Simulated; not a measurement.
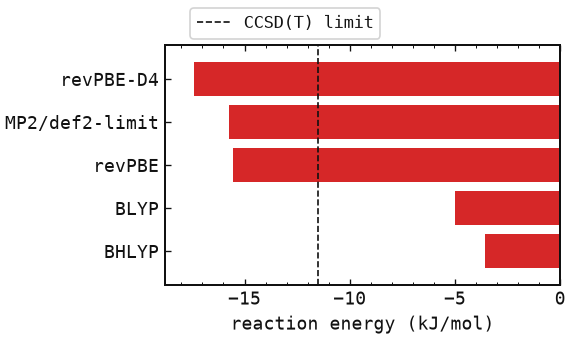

Electronic reaction energy of Si₂NH₇O (N[SiH](O)[SiH3]) + HCl (Cl) → Si₂NH₆Cl (N[SiH]([SiH3])Cl) + H₂O (O) (SMILES in brackets) at several levels (functionals in def2-TZVPP unless a basis is named), isolated molecules at PBE0-D4 triple-zeta geometries, minima by their frequencies, no zero-point or thermal terms. The line is frozen-core CCSD(T) at the basis limit (MP2 extrapolated from triple and quadruple zeta, plus CCSD(T) less MP2 in a smaller set). No dispersion term is added to revPBE, BLYP and BHLYP. The limit lies 5.6 kJ/mol from CCSD(T)/def2-TZVPP, so the line itself is uncertain by a part of that.

**What range do the values span, the line included?**

From −17.4 kJ/mol (revPBE-D4) to −3.6 kJ/mol (BHLYP).

**Which level comes closest to the line (CCSD(T) limit), and which misses most?**

Closest revPBE (−15.5 kJ/mol), against −11.5 kJ/mol; farthest BHLYP (−3.6 kJ/mol).
